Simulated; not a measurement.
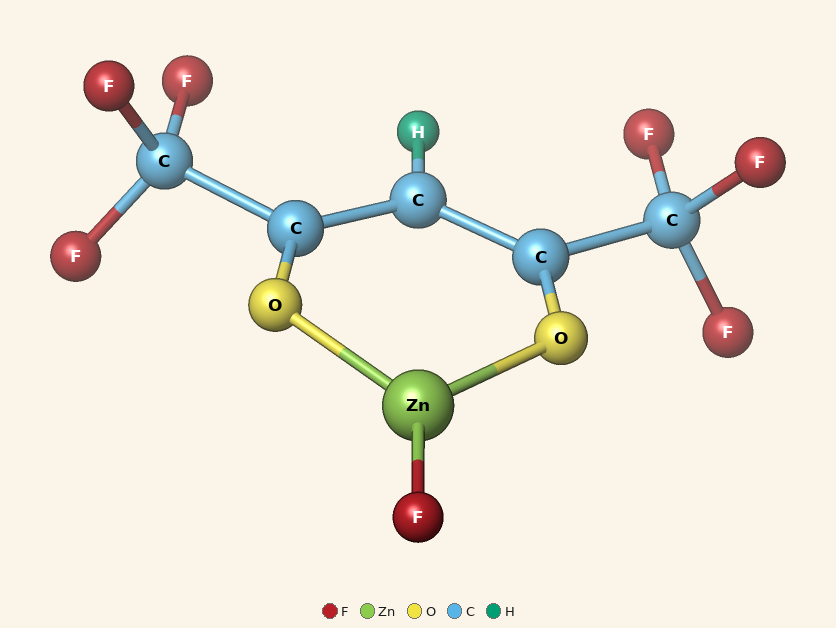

Atoms fade into the background with distance from the viewer. The geometry was computed by an optimisation with PBE0-D4/def2-TZVP.

**List the symmetry elements and name the point group.**

It has 1 C2 axis and 2 mirror planes, so the point group is C2v. The group has 4 operations. The geometry is achiral, and symmetry allows a dipole moment.

Cost: the PBE0-D4/def2-TZVP relaxation behind this (16 atoms in its input) needed 77 s on one NVIDIA H100 GPU, with 11 threads (processor not recorded). The program was a development build.
